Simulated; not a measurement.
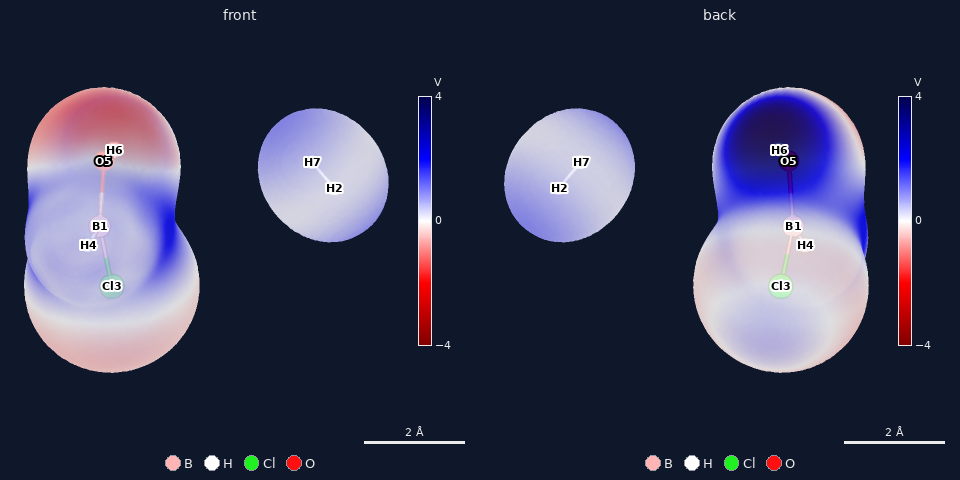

Figure 1: BClH₂O···H₂. The molecular electrostatic potential painted on the density surface at 0.004 e/bohr³, seen from the front and from behind; the colour scale runs from red (negative) to blue (positive).

Level of theory: RKS B3LYP/def2-mTZVP.

```yaml
atoms:
  - { symbol: B, position_ang: [0.3386, 0.8487, -0.9469] }
  - { symbol: H, position_ang: [-0.2737, -1.0562, 3.6837] }
  - { symbol: Cl, position_ang: [1.7662, -0.0514, -1.5309] }
  - { symbol: H, position_ang: [-0.7394, 0.4290, -1.1862] }
  - { symbol: O, position_ang: [0.4742, 1.9843, -0.2427] }
  - { symbol: H, position_ang: [1.3902, 2.2606, -0.0896] }
  - { symbol: H, position_ang: [-0.6961, -0.4509, 3.6110] }
```

### Which sites attract a positive test charge, and which a negative one?

A positive charge is drawn to the negative regions and a negative charge to the positive ones. The most negative region (about −1.1 V, or −25 kcal/mol for a unit charge) lies over O5, the most positive (about +3.9 V, or +90 kcal/mol for a unit charge) over H6. Cl3 shows a σ-hole: about +0.5 V, or +12 kcal/mol for a unit charge at the tip opposite its bond, against about −0.2 V on its flanks. O5 is a likely acceptor of a hydrogen bond.

Run time: the B3LYP/def2-mTZVP relaxation behind this (7 atoms in its input) took 42 s (wall time) on one thread of Arm Neoverse V2, with a peak memory of 0.13 GiB. The command was `dft run input.yaml --threads 1 --pin off --max-ram 2048MiB --backend cpu --events-out ev --progress --plain --runs-dir out`. The host was shared, and the program was a development build.
